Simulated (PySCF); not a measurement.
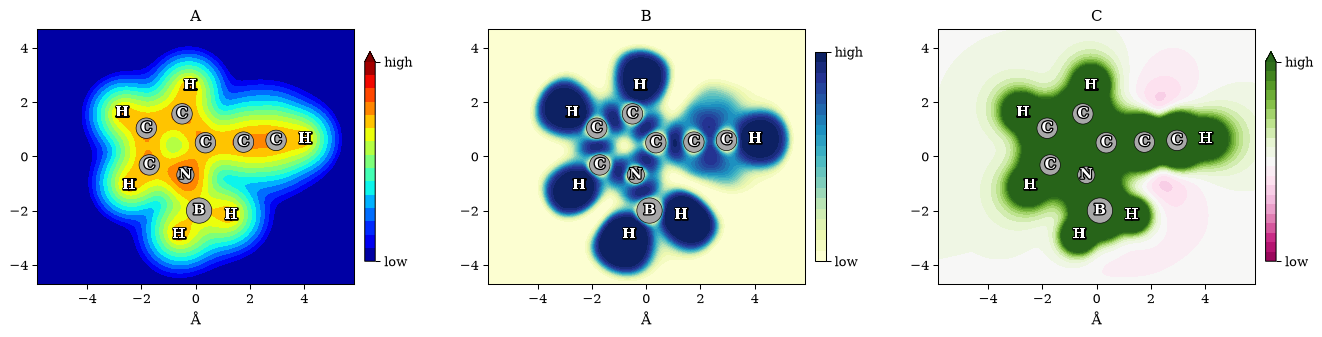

C₆H₆BN (SMILES Bn1cccc1C#C): 3 fields on the molecular plane, with unlabelled colour scales. Grey discs cover the atomic cores.

Geometry: GFN2-xTB.

Level of theory: wB97X-D/def2-SVPD, SCF density, gas phase (PySCF).

Question: Match the panels to the quantities (electron density, electron localisation function and electrostatic potential).

Answer: Panel A: electron density. Panel B: electron localisation function. Panel C: electrostatic potential (strongly positive close to the atoms, with negative regions outside electron-rich atoms). From the grid: C–C (1.20 Å): the density is about 2.7 e/Å³ at the midpoint; the ELF peaks at about 0.80 between the atoms; a short, multiple covalent bond. C–N (1.38 Å): ρ at the midpoint is about 2.2 e/Å³; the ELF peaks at about 0.95 between the atoms: a covalent bond.

The TDDFT wB97X-D/def2-SVPD run behind this (14 atoms in its input) took 43 s on one thread of Arm Neoverse V2, with a peak memory of 0.88 GiB. The host was shared, so the time is rough.
